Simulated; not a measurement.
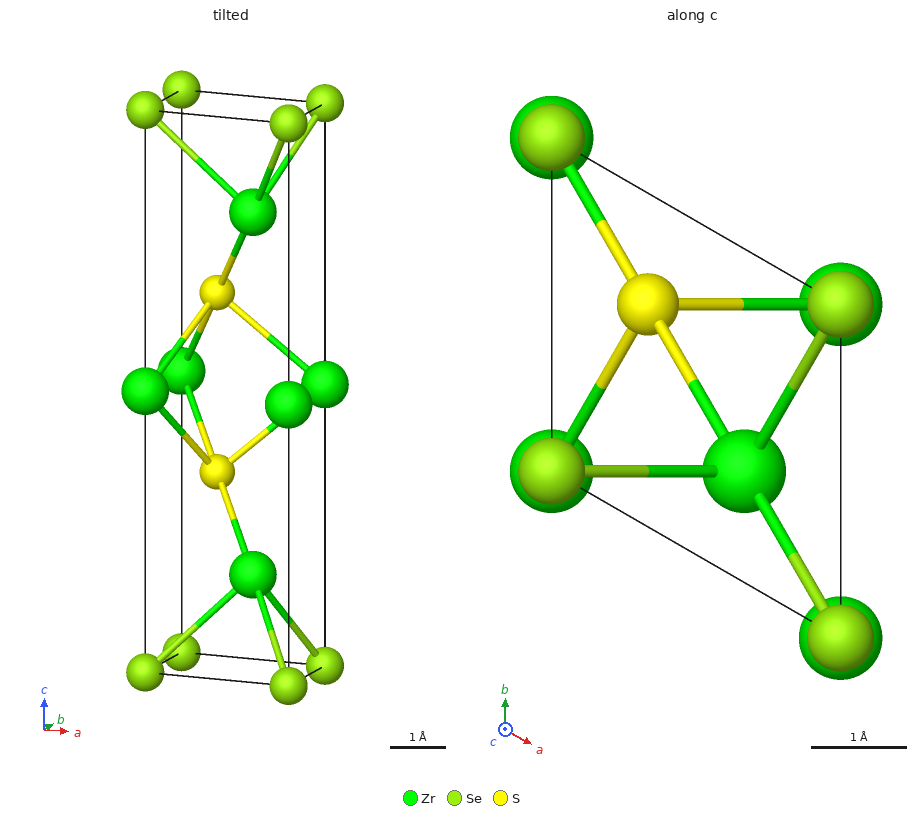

The image is a ball-and-stick drawing of a crystal, viewed slightly off an axis and along the c axis. The edges of the conventional unit cell are marked. Cell: a = 3.51 Å, b = 3.51 Å, c = 10.46 Å, α = 90.00°, β = 90.00°, γ = 120.00°.

The initial geometry was a structure type filled with these elements by a generator (whether the compound takes this form wasn't checked). Earlier steps of the study, as a rule a relaxation of our own, may have changed the cell and positions, so they can lie some per cent off the listed ones. A calculation with the program used it as input.

Give a description of the structure.

Answer. Chemical formula Zr3SeS2. It belongs to space group P-6m2 (No. 187) and has a primitive hexagonal lattice. Counting shared atoms by their share gives 3 Zr, 1 Se, 2 S, or 6 atoms. Se bonds to six Zr in a trigonal prismatic arrangement at about 2.8 Å. S is coordinated by six Zr in a distorted octahedral arrangement at about 2.6 Å. Zr takes two kinds of site: 2i with three Se and three S in a distorted octahedral arrangement (about 2.8 Å to Se, 2.6 Å to S); 1b with six S in a trigonal prismatic arrangement at about 2.6 Å. Not all metal-metal contacts are counted. The bonds build a three-dimensional framework.

Calculation details: unnamed code, DFT PBE, scalar-relativistic, plane waves, PAW; a basis cut at 420 eV, Brillouin-zone sampling on a 12×12×4 mesh, Gaussian smearing of 0.1 eV, no spin polarisation.

Is it conducting or gapped at this level?

Answer. A metal: bands cross the Fermi level.

State the Bader charges by element.

Answer. Zr +1.42 e; Se -1.35 e; S -1.45 e.

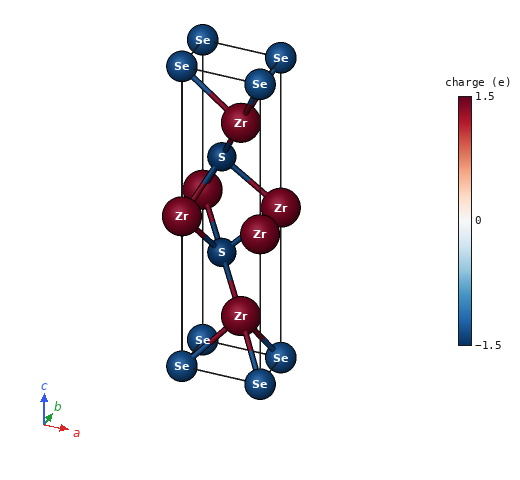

The atoms coloured by those charges. The run's cell of 6 atoms is drawn.

Can this geometry be taken as optimised?

Answer. Yes. All forces vanish to within 0.01 eV/Å. The pressure is 0.0 GPa, close to zero.

Timing: the PBE single point behind this (6 atoms in its input) took 23 s of wall time on 4 threads of Intel Xeon Platinum 8488C (Sapphire Rapids), with a peak memory of 0.82 GiB. Command: `dft run input.yaml --threads 4 --pin off --max-ram 8192MiB --backend cpu --events-out ev --progress --plain --runs-dir out`. The host was shared, so the time is rough. The program was a development build.
